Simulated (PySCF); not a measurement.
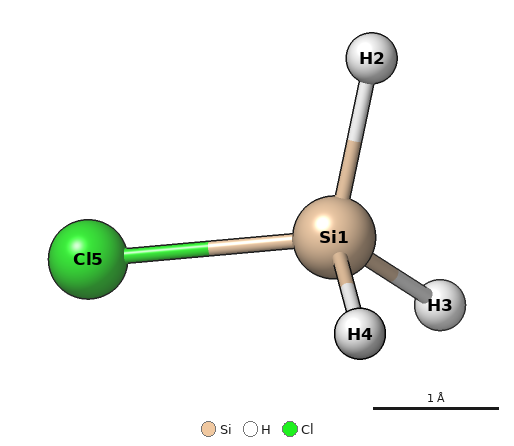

Computed geometry: PBE0-D4/def2-TZVP optimisation. No frequency run is at hand to confirm it as a minimum.

List the bonds and their lengths.

```csv
bond,length (Å)
Si1–H2,1.481
Si1–H3,1.481
Si1–H4,1.481
Si1–Cl5,2.053
```

Run time: the PBE0-D4/def2-TZVP relaxation behind this (5 atoms in its input) needed 8.8 s of wall time on 4 threads of AMD EPYC 9R45. The host was shared with other jobs, which can slow a run.
